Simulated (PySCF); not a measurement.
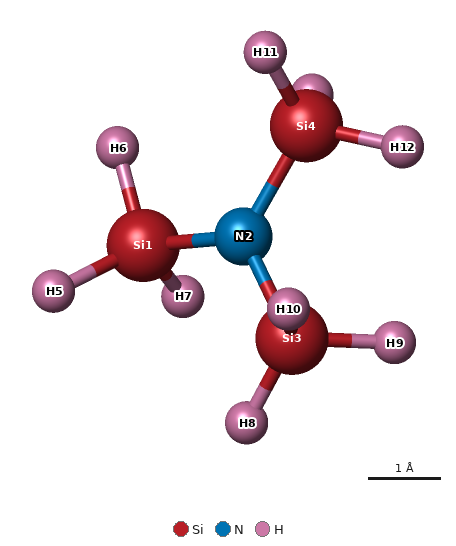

Fig. 1: The structure (ball-and-stick view, seen at a tilt; atoms are numbered from 1 in the order of the input).

# NMR shielding calculation, with input and output: Si3NH9

Si3NH9, SMILES [SiH3]N([SiH3])[SiH3], computed with GIAO PBE0/pcSseg-1 NMR shielding, non-relativistic, gas phase (PySCF 2.14.0).

The geometry comes from this level: GFN2-xTB, MD frame at 250 fs, 400 K. It belongs to a series of runs on one base structure; here: MD frame at 250 fs, 400 K. Figures and captions count atoms from 1; the log counts them from 0 in places.

Input:
```
{"job": {"kind": "nmr", "xc": "PBE0", "basis": "pcSseg-1", "pop": false}, "charge": 0, "multiplicity": 1}
Si    -0.178000     1.680100     0.768900
N     -0.504300    -0.063300     0.358300
Si    -2.023100    -0.587000    -0.369200
Si     0.763600    -1.319300     0.505900
H     -1.227200     2.251700     1.746700
H      1.152700     1.778100     1.404900
H     -0.115200     2.308200    -0.496700
H     -2.847100     0.525300    -0.639200
H     -1.724000    -1.292400    -1.605200
H     -2.444500    -1.661700     0.549000
H      1.048800    -1.916600     1.838200
H      0.381300    -2.499700    -0.324300
H      1.902600    -0.512500    -0.084100
```

The first line tells a small driver script what to run in PySCF; the rest is the geometry in Å.

Hardware: 1 CPU thread, shared host.

Launch command:
```bash
OMP_NUM_THREADS=1 python <driver script> task.json out
```

The program's output:
```
coarse grid: 11520 points
cycle   1  E = -928.1176889700  dE = -1.358e-01  |g| = 4.539e-01  |ddm| = 3.159e+00
cycle   2  E = -928.0365251650  dE =  8.116e-02  |g| = 7.404e-01  |ddm| = 1.075e+00
cycle   3  E = -928.1606251120  dE = -1.241e-01  |g| = 5.955e-02  |ddm| = 7.653e-01
cycle   4  E = -928.1614326586  dE = -8.075e-04  |g| = 1.154e-02  |ddm| = 8.048e-02
cycle   5  E = -928.1614596335  dE = -2.697e-05  |g| = 9.643e-04  |ddm| = 1.661e-02
cycle   6  E = -928.1614599016  dE = -2.681e-07  |g| = 3.589e-04  |ddm| = 1.819e-03
final grid: 95120 points
cycle   7  E = -928.1803781601  dE = -7.959e-06  |g| = 4.221e-03  |ddm| = 1.186e-02
cycle   8  E = -928.1803706601  dE =  7.500e-06  |g| = 7.186e-03  |ddm| = 9.698e-03
cycle   9  E = -928.1803818843  dE = -1.122e-05  |g| = 2.649e-04  |ddm| = 6.168e-03
cycle  10  E = -928.1803818925  dE = -8.151e-09  |g| = 4.091e-05  |ddm| = 2.260e-04
cycle  11  E = -928.1803818928  dE = -3.110e-10  |g| = 1.434e-05  |ddm| = 5.915e-05
```

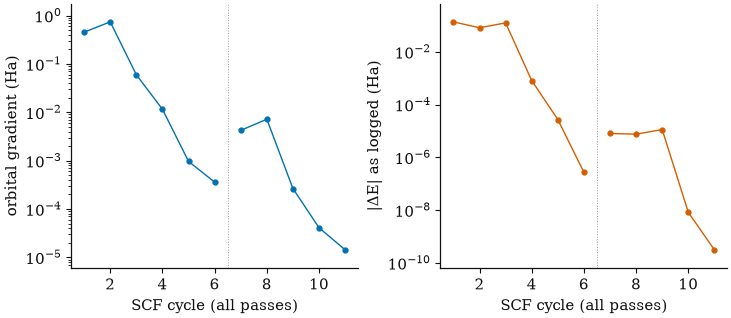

Fig. 2: Convergence of the self-consistent field: orbital gradient and size of the energy change against the SCF cycle. The dotted line marks the change from a coarse to the final integration grid. The first 6 cycles use a coarse grid, the final grid takes over at cycle 7, and the field converges after 11 cycles in all.

```
converged SCF energy = -928.1803818928

GIAO shielding tensors (ppm)
atom      isotropic    diamagn.    paramagn.     s11        s22        s33       span
  0 Si     388.971     879.631    -490.660    344.132    367.400    455.380    111.248
  1 N      290.123     331.365     -41.243    274.804    279.979    315.585     40.781
  2 Si     393.829     880.436    -486.607    342.230    366.548    472.708    130.479
  3 Si     388.109     879.919    -491.811    322.032    375.253    467.041    145.009
  4 H       25.946      27.831      -1.885     22.745     24.203     30.888      8.143
  5 H       26.689      29.697      -3.008     23.368     25.644     31.055      7.688
  6 H       27.240      30.845      -3.605     23.132     25.482     33.106      9.974
  7 H       27.426      30.221      -2.796     23.621     26.019     32.638      9.016
  8 H       27.065      30.535      -3.470     23.653     25.532     32.009      8.355
  9 H       26.521      29.144      -2.624     22.620     24.582     32.360      9.739
 10 H       26.521      29.105      -2.584     23.225     24.519     31.819      8.594
 11 H       26.430      29.770      -3.340     23.111     25.529     30.649      7.539
 12 H       25.922      29.848      -3.927     21.939     24.425     31.402      9.463
```

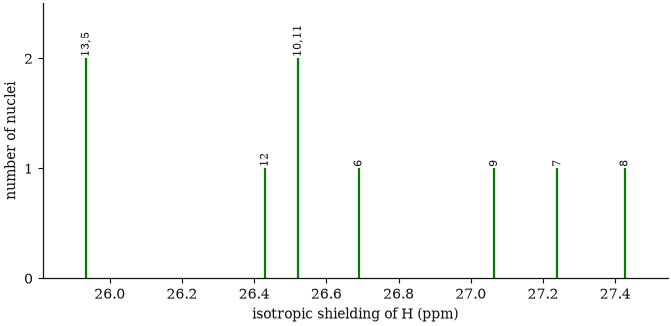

Fig. 3: Isotropic shieldings of the hydrogen nuclei in this fixed geometry, labelled by atom number; shielding grows to the right, so chemical shift grows to the left. The least shielded is H13 (25.9 ppm), the most shielded H8 (27.4 ppm).

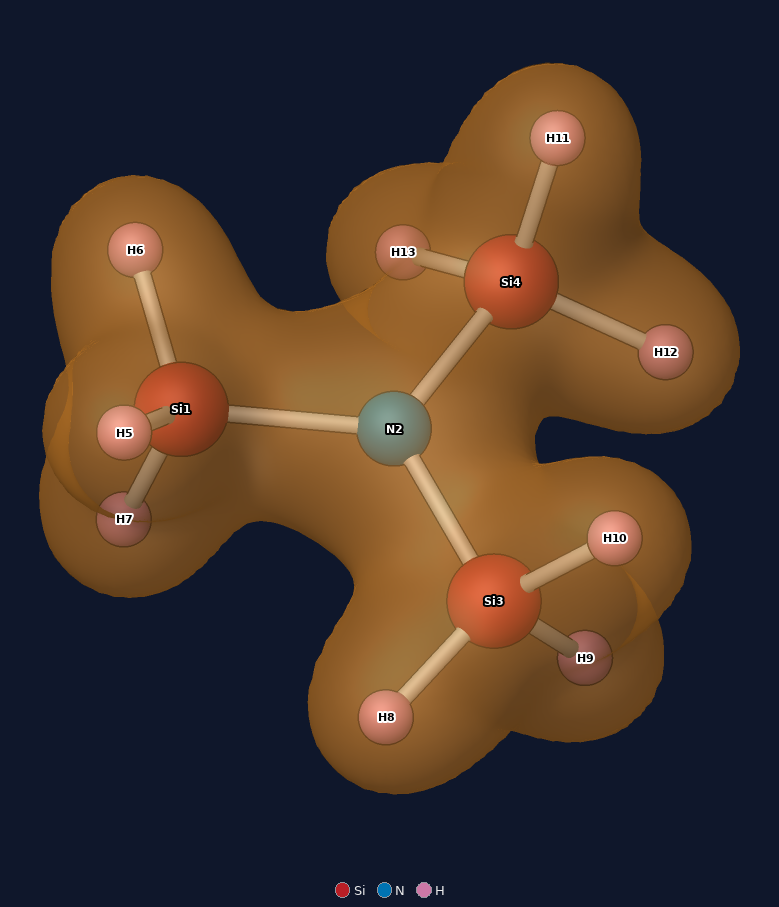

Fig. 4: Isosurface of the total electron density at 0.2 e/Å³ (orange), seen at a tilt. At this value the surface is in one piece. On the grid the lowest density along these lines, outside the cores, is 0.81 e/Å³ (Si–N, 1.76 Å), 0.87 e/Å³ (Si–H, 1.41 Å) and 0.72 e/Å³ (Si–N, 1.82 Å).

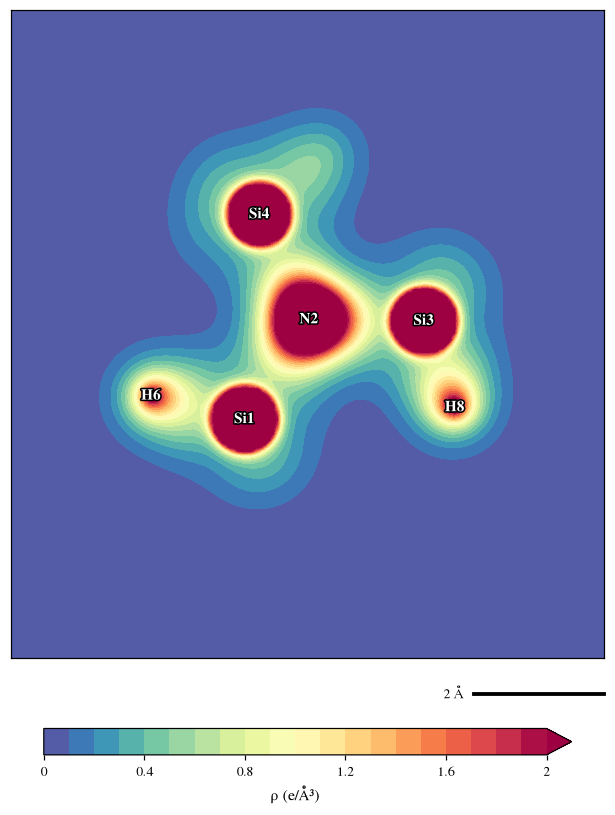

Fig. 5: Electron density on the plane of atoms Si1, N2 and Si3. The section cuts through Si, N and H sites. Si–H (1.41 Å): ρ is about 0.87 e/Å³ halfway.

Results in brief:

- outcome: converged
- total energy: −928.180382 hartree
- HOMO: −7.09 eV
- LUMO: −0.38 eV
- dipole moment: 0.63 D
- isotropic shielding, Si: 388.1 to 393.8 ppm
- isotropic shielding, N: 290.1 ppm
- isotropic shielding, H: 25.9 to 27.4 ppm
- wall time: 40 s
- peak memory: 0.66 GiB

Hardware used: one thread of Intel Xeon at 2.5 GHz. The machine was shared with other jobs.
